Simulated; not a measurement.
# The Ta2CF2 MXene bilayer (AA) between two gates

How do the bands of the Ta2CF2 MXene bilayer (AA) follow a displacement field between two gates?

Calculated with an electronic-structure code; plane-wave DFT, PBE-D3(BJ), built-in PAW.

## 1. The structure

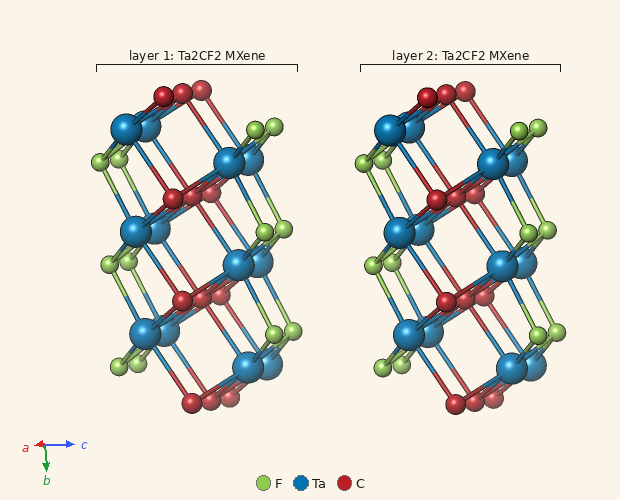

The starting structure, seen from the side, with the c axis across the page (fluorine green, tantalum blue, carbon red). 2×3×1 cells are drawn. Some periodic images of atoms are drawn too.

The cell holds 10 atoms: 4 F, 4 Ta and 2 C. Cell: a = 3.226 Å, b = 3.226 Å, c = 54.372 Å, α = 90.0°, β = 90.0°, γ = 120.0°. Regions: layer 1: Ta2CF2 MXene, 5 atoms (2 F, 2 Ta and 1 C); layer 2: Ta2CF2 MXene, 5 atoms (2 F, 2 Ta and 1 C). Vacuum lies along c.

## 2. Relaxing the slab

The starting cell is a guess, so the in-plane lattice and the atoms are relaxed first, with the slab cut off from its images along the normal.

Contents of input.yaml:

```yaml
crystal:
  lattice:
    - [3.22608, 0.0, 0.0]
    - [-1.61304, 2.7938672346, 0.0]
    - [0.0, 0.0, 54.371500067]
  atoms:
    - { symbol: F, position: [0.3333333333, 0.6666666667, 0.3926689529] }
    - { symbol: Ta, position: [0.6666666667, 0.3333333333, 0.4105082584] }
    - { symbol: C, position: [0.0, 0.0, 0.4339198843] }
    - { symbol: Ta, position: [0.3333333333, 0.6666666667, 0.4573315101] }
    - { symbol: F, position: [0.6666666667, 0.3333333333, 0.4751708156] }
    - { symbol: F, position: [0.3333333333, 0.6666666667, 0.5248291844] }
    - { symbol: Ta, position: [0.6666666667, 0.3333333333, 0.5426684899] }
    - { symbol: C, position: [0.0, 0.0, 0.5660801157] }
    - { symbol: Ta, position: [0.3333333333, 0.6666666667, 0.5894917416] }
    - { symbol: F, position: [0.6666666667, 0.3333333333, 0.6073310471] }
  periodic: [true, true, false]
kpoints:
  mp_grid: { grid: [12, 12, 1] }
hamiltonian:
  xc: pbe
  dispersion: d3bj
scf:
  occupations: { method: fermi_dirac, width: 0.05 }
  convergence: { dr2_threshold: 1.0e-09 }
relax:
  f_tol: 0.004
  max_steps: 90
  cell: {}
output:
  write_potential: true
  write_density: true
  volumetric_format: npy
```

Command:

```console
$ dft run input.yaml --threads 4 --pin off --max-ram 6144MiB --backend cpu --events-out ev --progress --plain --runs-dir out
```

Numbers of over 12 decimals in the logs are rounded to 6 here.

The program printed:

```text
Warning: relax.cell: scf.convergence.dr2_threshold = 1e-9 eV is looser than the 2.12922743223e-10 eV advised for a relaxation that steers and ends on the stress (1e-10 eV for each atom of the cell: 10, times the square of relax.cell.stress_2d_tol = 0.05 N/m over 21.7 Å (the atoms' height at the walk's start and 5 Å past either face), 2.307e-2 GPa, over a crystal's default 0.05). What an SCF threshold leaves in a stress goes as its square root, and in the free energy as the threshold itself, and one threshold admits the most on a small cell: [figures from the program's tests cut] Set scf.convergence.dr2_threshold to 2.12922743223e-10 eV or tighter. [rest of the remark cut]
Engine: dft, x86_64-unknown-linux-gnu
Pseudopotentials: kind: paw
Pseudopotential: F, paw, valence charge 7, recommended cutoff 420 eV (normal), F.paw
Pseudopotential: Ta, paw, valence charge 13, recommended cutoff 420 eV (normal), Ta.paw
Pseudopotential: C, paw, valence charge 4, recommended cutoff 420 eV (normal), C.paw
Functional definition: PBE
  parameter kappa = 0.804
  parameter beta = 0.066725
  exchange = pbe_x(kappa = kappa, mu = beta*pi^2/3)
  correlation = pbe_c(beta = beta)
Crystal: 10 atoms, lattice volume = 490.063 Å³
Basis set: ecut = 420 eV, 9733 PW (Γ), exchange–correlation on 48×48×750 points (8 copies of the dense FFT grid, shifted against one another)
Bands: 54, of which v1, the nominal top of the filled ones, is band 44 counted from 1 (43 counted from 0)
Symmetry: 12 space group operations
Space group: P-3m1 (ITA 164), of the structure as read, at distance tolerance 7.9e-5 Å
k-points: 19 of 144
Non-local potential: F, projectors of the file, l = 0: 2, l = 1: 2, l = 2: 1
Non-local potential: Ta, projectors of the file, l = 0: 3, l = 1: 2, l = 2: 2, l = 3: 1
Non-local potential: C, projectors of the file, l = 0: 2, l = 1: 2, l = 2: 1
PAW form: soft (Blöchl's): semilocal exchange-correlation on the pseudo side does not see the compensation charge
PAW one-centre angular grid: F, 110 points (default); XC on 64 Gauss nodes
PAW one-centre angular grid: Ta, 590 points (default); XC on 64 Gauss nodes
PAW one-centre angular grid: C, 110 points (default); XC on 64 Gauss nodes
Initial density: superposition of atomic densities (neutral atoms: chi_scale 0, normalization atom), corrected by the library's trained network
Initial wavefunctions: pseudopotential atomic-orbital guess
Functional: x = pbe(κ = 0.804, μ = 0.219515), c = pbe(β = 0.066725)
SCF iter   1: F=—  HF=-43465.889975 eV  |F-HF|=—  |Δ(HF+E_count)|=         —  Δρ=4.20e-3  dr2=5.97e-1  ethr=1.77e-3  ⟨swp⟩=12.8  Hψ=6727  notcnv=0
preconditioner: auto → LDOS  [metal: Δε(μ)=0.025 eV  Ē_g=8.832 eV  σ=0.050 eV  W_gap=0.13  n_scr=34 (ndim 8)  ℏωp=11.6 eV  f_vac=0.733  D(μ)=6.37/eV (n_scr^D=26)  β→1.0]
SCF iter   2: F=—  HF=-43465.854971 eV  |F-HF|=—  |Δ(HF+E_count)|=   3.50e-2  Δρ=3.13e-3  dr2=1.78e-1  ethr=6.79e-4  ⟨swp⟩=4.7  Hψ=2474  notcnv=0  defer=15
SCF iter   3: F=—  HF=-43465.843104 eV  |F-HF|=—  |Δ(HF+E_count)|=   1.19e-2  Δρ=7.09e-4  dr2=1.10e-2  ethr=2.03e-4  ⟨swp⟩=3.6  Hψ=2091  notcnv=0  defer=15
SCF iter   4: F=—  HF=-43465.844053 eV  |F-HF|=—  |Δ(HF+E_count)|=   9.49e-4  Δρ=5.09e-4  dr2=2.74e-3  ethr=1.25e-5  ⟨swp⟩=3.2  Hψ=2259  notcnv=0  defer=15
SCF iter   5: F=—  HF=-43465.843872 eV  |F-HF|=—  |Δ(HF+E_count)|=   1.81e-4  Δρ=1.63e-4  dr2=3.91e-4  ethr=3.11e-6  ⟨swp⟩=3.4  Hψ=2126  notcnv=0  defer=15
SCF iter   6: F=—  HF=-43465.843953 eV  |F-HF|=—  |Δ(HF+E_count)|=   8.12e-5  Δρ=7.94e-5  dr2=1.34e-4  ethr=4.44e-7  ⟨swp⟩=3.2  Hψ=1940  notcnv=0  defer=15
SCF iter   7: F=—  HF=-43465.843964 eV  |F-HF|=—  |Δ(HF+E_count)|=   1.09e-5  Δρ=6.68e-5  dr2=2.47e-5  ethr=1.53e-7  ⟨swp⟩=3.7  Hψ=2344  notcnv=0  defer=15
SCF iter   8: F=—  HF=-43465.844002 eV  |F-HF|=—  |Δ(HF+E_count)|=   3.83e-5  Δρ=1.39e-5  dr2=2.00e-6  ethr=2.81e-8  ⟨swp⟩=3.1  Hψ=1898  notcnv=0  defer=15
SCF iter   9: F=—  HF=-43465.843626 eV  |F-HF|=—  |Δ(HF+E_count)|=   3.76e-4  Δρ=3.99e-6  dr2=1.01e-7  ethr=2.27e-9  ⟨swp⟩=3.2  Hψ=2164  notcnv=0  defer=15
SCF iter  10: F=—  HF=-43465.843626 eV  |F-HF|=—  |Δ(HF+E_count)|=   3.81e-7  Δρ=2.14e-6  dr2=5.56e-8  ethr=1.15e-10  ⟨swp⟩=3.9  Hψ=2591  notcnv=0  defer=15
SCF iter  11: F=—  HF=-43465.843626 eV  |F-HF|=—  |Δ(HF+E_count)|=   7.20e-9  Δρ=8.91e-7  dr2=4.89e-9  ethr=6.31e-11  ⟨swp⟩=3.5  Hψ=2155  notcnv=0  defer=15
SCF iter  12: F=-43465.843626 eV  HF=-43465.843626 eV  |F-HF|=1.31e-10  |Δ(HF+E_count)|=   5.15e-8  Δρ=1.47e-7  dr2=3.01e-10  ethr=1.14e-12  ⟨swp⟩=14.5  Hψ=9521  notcnv=0
SCF 1 converged in 12 iterations: F = -43465.843626 eV  dr2 = 3.01e-10
  greatest PAW one-centre occupation: 0.999 electrons in one spin orbital (limit 2), on the Ta atom at site 8 (counted from 0), in its partial waves of l = 0
relax step   1: F+E_penalty+E_count = -43465.84362620 eV  Δ(F+E_penalty+E_count) = +0.000e0 eV  max|allowed force component| = 7.832e0 eV/Å  Δτ_max = 0.0000 Å  P = +14.191 N/m  Ω = 490.063 Å³  fix = [c, alpha, beta]  reactions: c +0.000 N/m  (12 SCF iters, accepted)
Crystal: 10 atoms, lattice volume = 490.170 Å³
Initial density: handed on by an earlier stage of this run
Initial wavefunctions: those handed on with the density
iter 1 solved again at ethr=8.75e-4 eV; its pass at ethr=3.10e-3 eV (dr2=7.70e-1 eV) is discarded
SCF iter   1: F=—  HF=-43470.801165 eV  |F-HF|=—  |Δ(HF+E_count)|=         —  Δρ=1.21e-2  dr2=7.82e-1  ethr=8.75e-4  ⟨swp⟩=2.2  Hψ=7378  notcnv=0
preconditioner: auto → LDOS  [metal: Δε(μ)=0.019 eV  Ē_g=9.006 eV  σ=0.050 eV  W_gap=0.09  n_scr=34 (ndim 8)  ℏωp=11.6 eV  f_vac=0.739  D(μ)=2.38/eV (n_scr^D=16)  β→1.0]
SCF iter   2: F=—  HF=-43470.764664 eV  |F-HF|=—  |Δ(HF+E_count)|=   3.65e-2  Δρ=7.97e-3  dr2=5.26e-1  ethr=8.75e-4  ⟨swp⟩=5.1  Hψ=2660  notcnv=0  defer=1
SCF iter   3: F=—  HF=-43470.645084 eV  |F-HF|=—  |Δ(HF+E_count)|=   1.20e-1  Δρ=1.70e-3  dr2=2.24e-2  ethr=5.98e-4  ⟨swp⟩=4.6  Hψ=2486  notcnv=0  defer=30
SCF iter   4: F=—  HF=-43470.643848 eV  |F-HF|=—  |Δ(HF+E_count)|=   1.24e-3  Δρ=4.84e-4  dr2=1.31e-3  ethr=2.55e-5  ⟨swp⟩=3.4  Hψ=2204  notcnv=0  defer=30
SCF iter   5: F=—  HF=-43470.643646 eV  |F-HF|=—  |Δ(HF+E_count)|=   2.02e-4  Δρ=1.46e-4  dr2=7.19e-5  ethr=1.49e-6  ⟨swp⟩=3.7  Hψ=2374  notcnv=0  defer=30
SCF iter   6: F=—  HF=-43470.643718 eV  |F-HF|=—  |Δ(HF+E_count)|=   7.18e-5  Δρ=3.83e-5  dr2=6.35e-6  ethr=8.17e-8  ⟨swp⟩=3.7  Hψ=2423  notcnv=0  defer=30
SCF iter   7: F=—  HF=-43470.643343 eV  |F-HF|=—  |Δ(HF+E_count)|=   3.74e-4  Δρ=1.42e-5  dr2=5.50e-7  ethr=7.22e-9  ⟨swp⟩=3.6  Hψ=2337  notcnv=0  defer=28
[...]
SCF 3 converged in 10 iterations: F = -43471.197629 eV  dr2 = 5.68e-11
relax step   3: F+E_penalty+E_count = -43471.19762862 eV  Δ(F+E_penalty+E_count) = -5.543e-1 eV  max|allowed force component| = 1.398e0 eV/Å  Δτ_max = 0.1947 Å  P = +4.876 N/m  Ω = 476.678 Å³  energy of the carried Pulay correction = +1.025e-2 eV  fix = [c, alpha, beta]  reactions: c +0.000 N/m  (10 SCF iters, accepted)
[...]
relax step   4: F+E_penalty+E_count = -43471.26755891 eV  Δ(F+E_penalty+E_count) = -6.993e-2 eV  max|allowed force component| = 3.367e-1 eV/Å  Δτ_max = 0.0555 Å  P = -2.565 N/m  Ω = 479.310 Å³  energy of the carried Pulay correction = +8.213e-3 eV  fix = [c, alpha, beta]  reactions: c -0.000 N/m  (10 SCF iters, accepted)
[...]
relax step   5: F+E_penalty+E_count = -43471.28003946 eV  Δ(F+E_penalty+E_count) = -1.248e-2 eV  max|allowed force component| = 1.381e-2 eV/Å  Δτ_max = 0.0228 Å  P = +0.057 N/m  Ω = 478.313 Å³  energy of the carried Pulay correction = +8.984e-3 eV  fix = [c, alpha, beta]  reactions: c +0.000 N/m  (9 SCF iters, accepted)
[...]
relax step   6: F+E_penalty+E_count = -43471.28003355 eV  Δ(F+E_penalty+E_count) = +5.908e-6 eV  max|allowed force component| = 3.826e-3 eV/Å  Δτ_max = 0.0041 Å  P = +0.007 N/m  Ω = 478.355 Å³  energy of the carried Pulay correction = +8.952e-3 eV  fix = [c, alpha, beta]  reactions: c +0.000 N/m  (8 SCF iters, accepted)
[...]
relax step   7: F+E_penalty+E_count = -43471.27183766 eV  Δ(F+E_penalty+E_count) = +8.196e-3 eV  max|allowed force component| = 3.840e-3 eV/Å  Δτ_max = 0.0000 Å  P = -0.160 N/m  Ω = 478.355 Å³  fix = [c, alpha, beta]  reactions: c -0.000 N/m  stress off target by 1.60e-1 N/m on what of the cell is left free  SCF on the basis re-selected at this cell (its energy is not comparable with the rows above)  (5 SCF iters)
[...]
relax step   8: F+E_penalty+E_count = -43471.27205766 eV  Δ(F+E_penalty+E_count) = -2.200e-4 eV  max|allowed force component| = 3.567e-3 eV/Å  Δτ_max = 0.0011 Å  P = -0.038 N/m  Ω = 478.125 Å³  energy of the carried Pulay correction = +1.936e-4 eV  fix = [c, alpha, beta]  reactions: c -0.000 N/m  (6 SCF iters, accepted)
iter 1 solved again at ethr=1.11e-7 eV; its pass at ethr=3.10e-3 eV (dr2=9.78e-5 eV) is discarded
SCF iter   1: F=—  HF=-43471.272150 eV  |F-HF|=—  |Δ(HF+E_count)|=         —  Δρ=3.71e-6  dr2=1.32e-8  ethr=1.11e-7  ⟨swp⟩=7.8  Hψ=12354  notcnv=0
eigensolver tolerance schedule: the retry pair's looser diagonalisation over-reported the residual by 7419.78 of it (diagonalisation noise at 0.36 of the residual, at the tolerance the schedule requests for it); recorded, not acted on — ethr = c·dr2/N_el stays at c = 1.0e-1
SCF iter   2: F=—  HF=-43471.271790 eV  |F-HF|=—  |Δ(HF+E_count)|=   3.60e-4  Δρ=3.16e-6  dr2=2.75e-8  ethr=1.50e-11  ⟨swp⟩=6.9  Hψ=4686  notcnv=0
SCF iter   3: F=-43471.271790 eV  HF=-43471.271790 eV  |F-HF|=3.78e-9  |Δ(HF+E_count)|=   9.75e-9  Δρ=4.95e-7  dr2=4.23e-10  ethr=1.14e-12  ⟨swp⟩=19.3  Hψ=11779  notcnv=0
SCF 9 converged in 3 iterations: F = -43471.271790 eV  dr2 = 4.23e-10
relax step   9: F+E_penalty+E_count = -43471.27178975 eV  Δ(F+E_penalty+E_count) = +2.679e-4 eV  max|allowed force component| = 3.569e-3 eV/Å  Δτ_max = 0.0000 Å  P = -0.042 N/m  Ω = 478.125 Å³  fix = [c, alpha, beta]  reactions: c -0.000 N/m  stress off target by 4.23e-2 N/m on what of the cell is left free  SCF on the basis re-selected at this cell (its energy is not comparable with the rows above)  (3 SCF iters)
basis re-selected at this cell: Δ(F+E_penalty+E_count) = +2.679e-4 eV, ΔP = -0.004 N/m vs the last step (what re-selecting the basis moved, of the pressure what is left beyond the Pulay correction that the steps carried, after the strain that the cell walked since its last selection, with what the two solves' SCF thresholds leave and, on support functions, any second-order correction that the steps lacked; it is no m [...]
WARN: The output density's exchange-correlation potential varies sharply where the density is thin. Do not read a vacuum level from v_tot or v_xc, or from such a field of the output density. On a cell that repeats whose density bears no net charge and no dipole along the vacuum's axis use v_es (v_loc + v_h of the components); under efield.dipole_correction with no amplitude use v_es + v_field, which holds any externa [...]
SCF converged after 3 iterations
Free energy (F): -43471.271790 eV
Harris-Foulkes:  -43471.271790 eV  (|F-HF|=3.78e-9)
Internal energy: -43471.253557 eV  (E = F + TS)
E sigma→0 (E₀):  -43471.262673 eV
Entropy (-TS):   -0.018233 eV (-1.823 meV/atom)
Fermi energy:    -3.792250 eV
--- Per-component energies (eV) ---
  E_band       = -2284.471290
  E_kinetic    = 2480.538994
  E_local      = -726485.002609  (includes V_loc(G=0)·N_el)
  E_nonlocal   = 407.908484
  E_hartree    = 361696.516629
  E_xc         = -1293.082138
  E_vxc        = -1349.671937  (∫ρ·V_xc dr)
  E_paw        = -34588.204909  (= ΣΔE_a)
  E_vpaw       = -731.288189  (= ΣTr[D̂ρ^β])
  E_aug_tail   = 0.008936  (compensation charges beyond the density's cutoff)
  E_ewald      = 354312.474947
  E_disp       = -2.411892  (pairwise vdW)
  E_smearing   = -0.018233  (= −TS)
  E_closure    = -0.000000  (closes the sum)
  Σ components = -43471.271790   (vs F -43471.271790, Δ=0.00e0)
--- Forces (eV/Å), atoms counted from 1 ---
  atom   1  F     -0.00000000    -0.00000000    -0.00027385
  atom   2  Ta    -0.00000000     0.00000000     0.00136717
  atom   3  C      0.00000000    -0.00000000    -0.00356922
  atom   4  Ta     0.00000000    -0.00000000     0.00249956
  atom   5  F      0.00000000     0.00000000     0.00001742
  atom   6  F      0.00000000    -0.00000000    -0.00001742
  atom   7  Ta     0.00000000     0.00000000    -0.00249956
  atom   8  C      0.00000000     0.00000000     0.00356922
  atom   9  Ta     0.00000000    -0.00000000    -0.00136717
  atom  10  F      0.00000000     0.00000000     0.00027385
  max |Σ_I F_I| component: 3.95e-17 eV/Å
--- 2D stress c σ (N/m, compression-positive) ---
       -0.042319      -0.000000       0.000000
       -0.000000      -0.042319      -0.000000
        0.000000      -0.000000      -0.000000
  P = ½ c Tr σ = -0.0423 N/m
--- Band table (eV; the first three rows and the last of 19) ---
  k-point 0: bands = [... 40 lower, -5.5819, -5.5819, -5.5760, -5.5760, -4.4439, -4.3856, -3.3001, -3.1242, ... 6 higher]
  k-point 1: bands = [... 40 lower, -5.8231, -5.8140, -5.4207, -5.4131, -4.4113, -4.3548, -3.0386, -2.8155, ... 6 higher]
  k-point 2: bands = [... 40 lower, -6.3419, -6.3332, -4.9621, -4.9529, -4.3202, -4.2909, -3.1820, -3.0134, ... 6 higher]
  k-point 18: bands = [... 40 lower, -5.0122, -4.9970, -4.5176, -4.5176, -4.4482, -4.4482, -1.8189, -1.8093, ... 6 higher]
  the weakly bound empty levels are not read free of the cell's end (no_gap_told)
--- Relaxed structure (7 steps of the walk, 7 accepted, 2 SCFs on fresh bases) ---
  F+E_penalty+E_count = -43471.27178975 eV   max|allowed force component| = 3.569e-3 eV/Å   (the final SCF, on the basis selected at the relaxed cell)
  cell:  # Å, volume = 478.1245 Å³
    - [3.186541, 0, 0]
    - [-1.593271, 2.759626, 0]
    - [0, 0, 54.371500067]
  atoms:
    - { symbol: F, position: [0.333333, 0.666667, 0.388691] }
    - { symbol: Ta, position: [0.666667, 0.333333, 0.414550] }
    - { symbol: C, position: [4.37904850432823e-19, 0, 0.434622] }
    - { symbol: Ta, position: [0.333333, 0.666667, 0.454704] }
    - { symbol: F, position: [0.666667, 0.333333, 0.480271] }
    - { symbol: F, position: [0.333333, 0.666667, 0.519729] }
    - { symbol: Ta, position: [0.666667, 0.333333, 0.545296] }
    - { symbol: C, position: [-4.37904850432833e-19, 0, 0.565378] }
    - { symbol: Ta, position: [0.333333, 0.666667, 0.585450] }
    - { symbol: F, position: [0.666667, 0.333333, 0.611309] }
```

Wall time 28 s (4 threads of AMD EPYC 9R45, shared host); peak memory 1.4 GiB; 1.8 min of CPU time.

Step by step:

```tsv
step	energy less that of the first step (eV)	largest force component (eV/Å)	volume (Å³)
1	0.0000	7.8317	490.06
2	-4.7997	1.9996	490.17
3	-5.3540	1.3977	476.68
4	-5.4239	0.3367	479.31
5	-5.4364	0.0138	478.31
6	-5.4364	0.0038	478.35
7*	-5.4282	0.0038	478.35
8	-5.4284	0.0036	478.12
9*	-5.4282	0.0036	478.12
```

Relaxation steps marked * repeat the geometry before them on a plane-wave basis chosen anew for their cell, so energy and pressure can jump there.

Forces are held to the 12 operations that the run works with; a distortion that breaks them can't arise in this run.

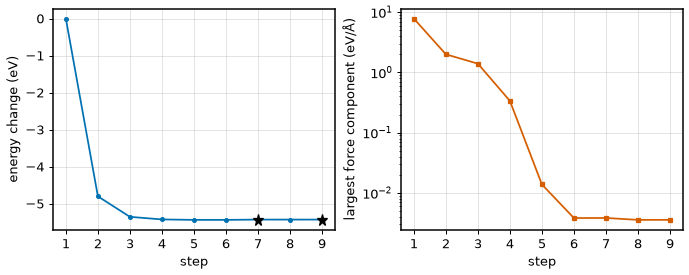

Energy and largest force along the relaxation. Stars mark steps on a basis chosen anew.

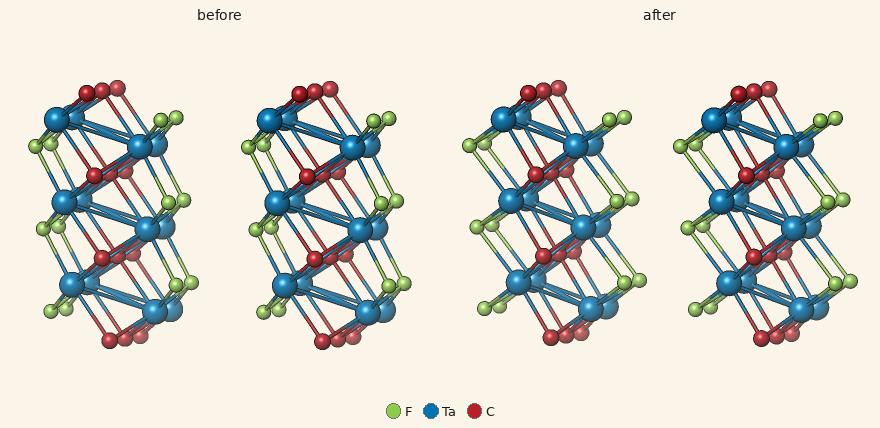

Before and after, at one scale.

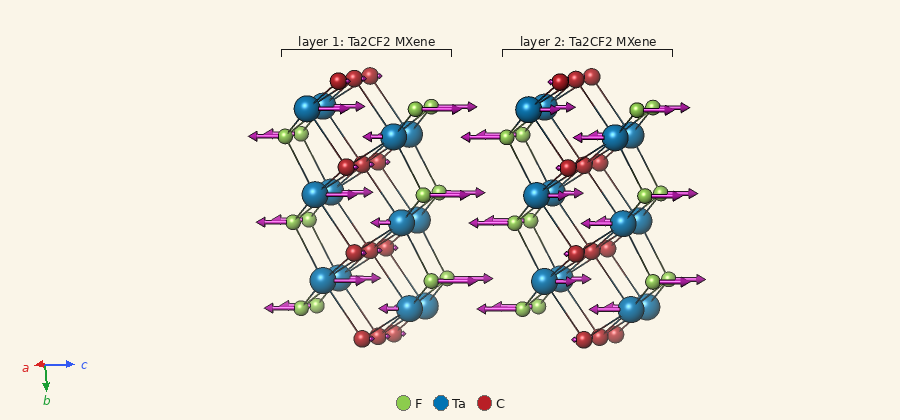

Displacements in the relaxation, exaggerated, measured against the changing cell; the longest in the cell stands for 0.28 Å. 2×3×1 cells are drawn. Some periodic images of atoms are drawn too.

```tsv
cell as run	before	after	change
a (Å)	3.226	3.187	-1.2 %
b (Å)	3.226	3.187	-1.2 %
```

The atoms that moved most (Å, along periodic axes as changes of fractional coordinates times the final cell, across vacuum about the mean position):

```tsv
atom	dx	dy	dz	length
F6	0.000	0.000	-0.277	0.277
F5	0.000	0.000	0.277	0.277
Ta2	0.000	0.000	0.220	0.220
Ta9	0.000	0.000	-0.220	0.220
F1	0.000	0.000	-0.216	0.216
F10	0.000	0.000	0.216	0.216
Ta7	0.000	0.000	0.143	0.143
Ta4	0.000	0.000	-0.143	0.143
```

Numbers from this step:

```
energy at zero smearing : -43471.2627 eV
```

The lattice constant a goes from 3.226 to 3.187 Å.

(Continued in part 2 of 3.)

[Logs are printed without paths, hosts, clocks, repeated set-up lines and the standing remarks that a program may print on its own settings, such as how far it seeks lower states.]

[Hosts, paths, dates, database ids (printed as entryN), source tags and the programs' standing remarks are cut or masked in the printed files.]

[Maps of the electrostatic potential energy from the program leave out the sawtooth potential of an applied field or a dipole correction, so their vacuum need not be flat; planar profiles and work functions include it.]
